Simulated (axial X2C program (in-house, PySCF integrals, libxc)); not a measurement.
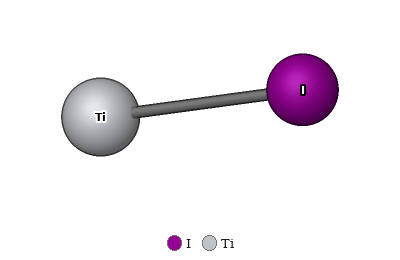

Fig. 1: The molecule at the reference distance of 2.498 Å.

**Relativistic diatomic calculation, with input and output: ITi⁺**

- system: ITi⁺, single determinant with M_S = 1 and |Λ| = 3 (not the lowest found).
- method: PBE0, spin-free X2C-1e, I dyall-cv3z, Ti dyall-cv3z (cores contracted) (axial X2C program (in-house, PySCF integrals, libxc))

Input:
```
{"zs": [53, 22], "q": 1, "bas": ["dyall-cv3z", "dyall-cv3z"], "levels": ["PBE0", "HF", "B3LYP"], "cc": true, "r0": 2.69, "thr": -1.0, "nmax": 90, "npts": 10, "nst": 2, "ntry": 6}
```

The line is the task of a batch: nuclear charges, charge, bases, the levels to run, a first guess of the distance and further settings. This report covers PBE0 without spin-orbit coupling. The log is that of the reference distance 2.498 Å, started from orbitals converged before.

Launched within a batch (the task file carries these settings):
```bash
python <driver script> task.json out
```

Log:
```
spin-free X2C-1e  PBE0
basis functions 240  fitting functions 1282  grid points 5802
iter        total energy     max residual
   1      -7968.720003403     3.52e-05
   2      -7968.720003417     2.15e-05
   3      -7968.720003420     1.14e-05
converged
one-electron -11404.41934776  Coulomb 3413.72845551  exact exchange -55.40990570  xc functional -169.62506133  nuclear repulsion 247.00585586
```

The points of the curve:

| R (Å) | E (hartree) | dipole (D; origin at the first atom, positive when the second is positive) | highest filled (eV) | lowest empty (eV) |
| --- | --- | --- | --- | --- |
| 2.348 | −7968.710689 | 12.62 | −11.14 | −8.47 |
| 2.423 | −7968.717224 | 13.17 | −11.27 | −8.51 |
| 2.498 | −7968.720003 | 13.72 | −11.36 | −8.57 |
| 2.585 | −7968.719675 | 14.34 | −11.44 | −8.63 |
| 2.673 | −7968.716516 | 14.94 | −11.48 | −8.71 |
| 2.785 | −7968.709633 | 15.68 | −11.46 | −8.89 |

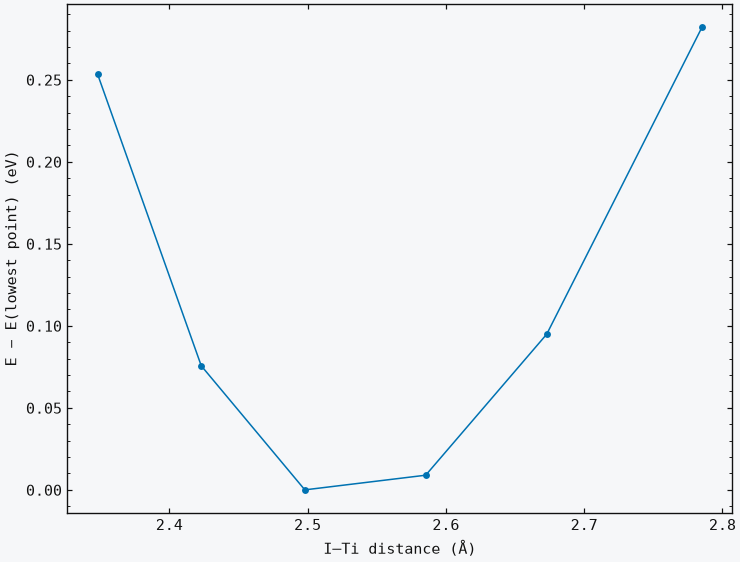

Fig. 2: Energy at 6 bond lengths, for one set of occupations held fixed; the line joins the points. A polynomial of degree 4 through 6 points gives rₑ = 2.532 Å, ωₑ = 309.0 cm⁻¹, ωₑxₑ = 0.71 cm⁻¹ and Bₑ = 0.07556 cm⁻¹. The minimum lies 2.98 eV below I + Ti⁺, each computed as one determinant at the same level.

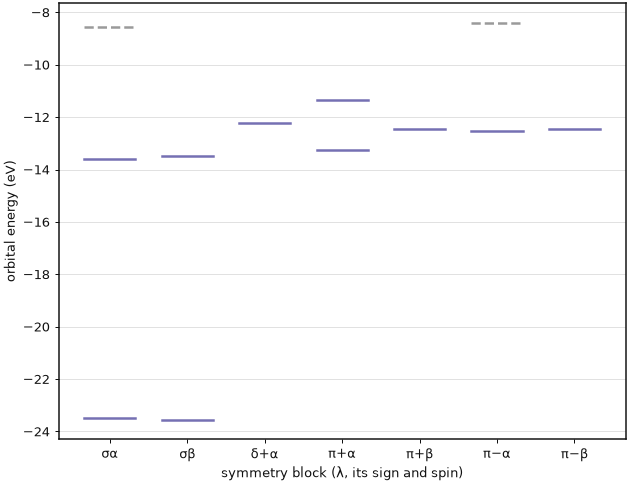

Fig. 3: Orbital energies near the frontier at 2.50 Å, filled (solid) and empty (dashed); a label such as π−α means λ = −1 and α spin. The highest filled orbital (π+α; 44 % I p, 44 % Ti d) lies at −11.36 eV, the lowest empty one (σα; 51 % Ti s, 42 % Ti d) at −8.57 eV.

Key numbers:

| quantity | value |
| --- | --- |
| outcome | converged |
| bond length rₑ | 2.532 Å |
| ωₑ | 309.0 cm⁻¹ |
| energy at the minimum | −7968.72027 hartree |
| depth below the fragments | 2.98 eV |
| largest ⟨S²⟩ along the curve | 2.06 |
| hardware | 1 thread of Arm Neoverse V1, 24 GiB of memory available, shared host |
| wall time | 9.5 s |
| peak memory | 0.73 GiB |

Remarks:

Caveats: 6 of the 10 points asked for were kept.
